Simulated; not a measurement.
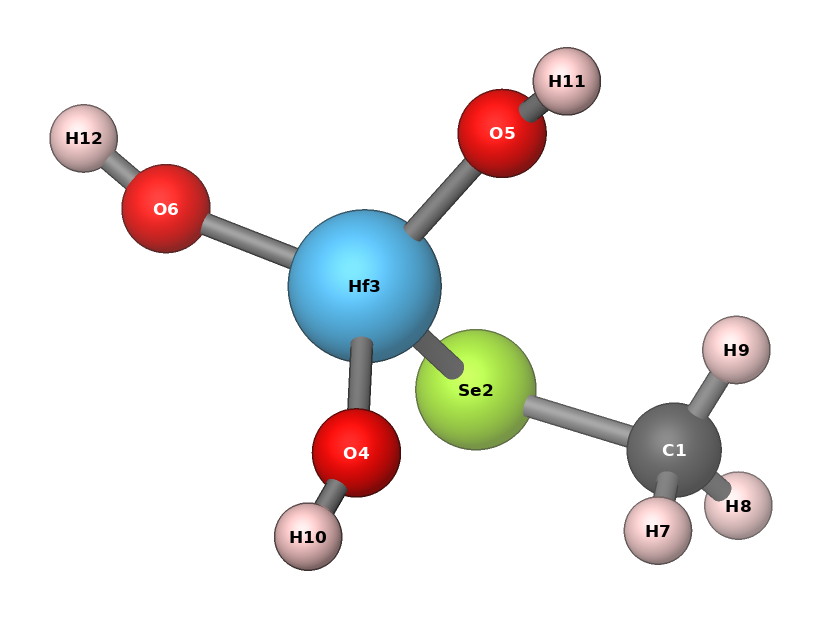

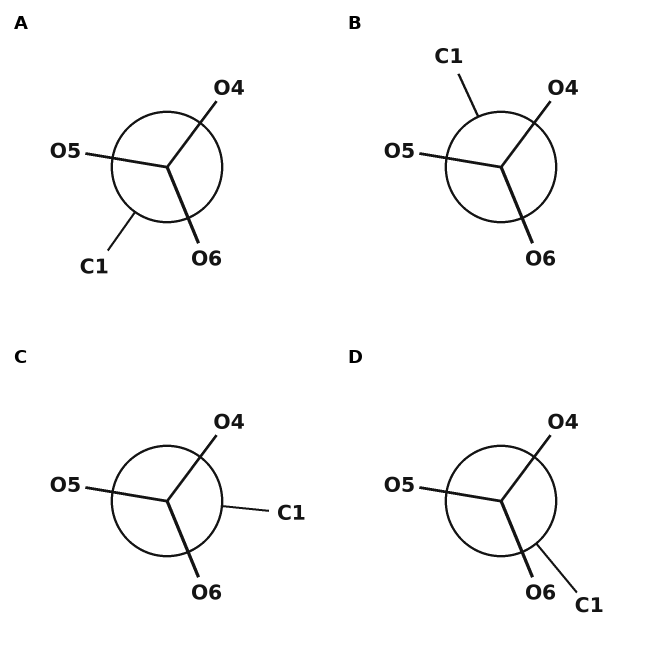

Depth is shown by fading: the farther an atom, the more it takes the colour of the background. Bonds that would overlap in a projection are set slightly apart. Charge 0, singlet. Computed geometry: PBE0-D4/def2-TZVP optimisation.

Question: Which Newman projection shows the view along Hf3–Se2, with Hf3 in front?

Answer: B. The torsion angle O4–Hf3–Se2–C1 is −61°, synclinal (gauche).

The PBE0-D4/def2-TZVP relaxation behind this took 51 s (wall time) on one NVIDIA H100 GPU, with 2 threads of AMD EPYC 7R13. Shared host and GPU; development build.
